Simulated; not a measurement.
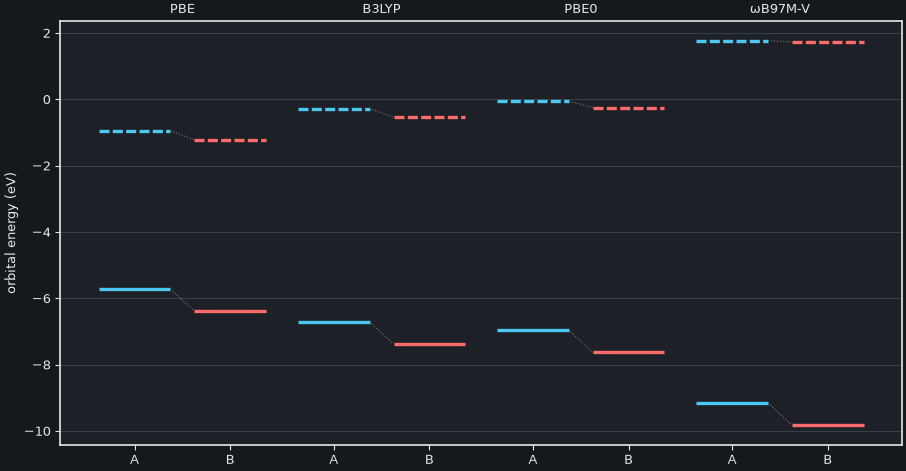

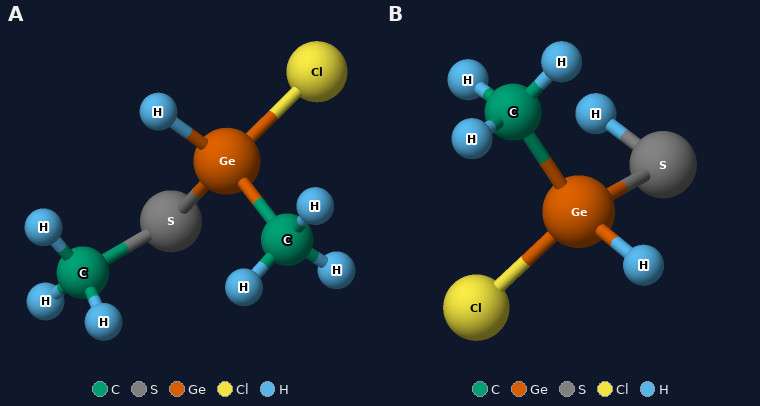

One change: A, C₂H₇ClGeS (SMILES C[S][Ge@@H]([CH3])[Cl]), becomes B, CH₅ClGeS (SMILES [CH3][Ge@H]([SH])[Cl]). CH₃ on S is replaced by H. HOMO (solid) and LUMO (dashed) computed in def2-TZVPP at PBE0-D4/def2-TZVP geometries, both minima by their frequencies, gas phase. Empty levels above zero depend strongly on the basis.

Question: What does the change do to HOMO and LUMO?

Answer: PBE: the HOMO falls by 0.66 eV, the LUMO falls by 0.27 eV, and the separation goes from 4.77 to 5.16 eV. B3LYP: the HOMO falls by 0.65 eV, the LUMO falls by 0.26 eV, and the separation goes from 6.43 to 6.83 eV. PBE0: the HOMO falls by 0.68 eV, the LUMO falls by 0.20 eV, and the separation goes from 6.90 to 7.38 eV. ωB97M-V: the HOMO falls by 0.68 eV, the LUMO falls by 0.04 eV, and the separation goes from 10.92 to 11.56 eV.

Question: Do the functionals agree on the effect?

Answer: They agree on the direction for both levels; the HOMO shift lies between −0.68 and −0.65 eV and the LUMO shift between −0.27 and −0.04 eV, while the separations themselves differ by up to 6.4 eV between functionals.

Known limits of this run: one conformer of each flexible molecule.
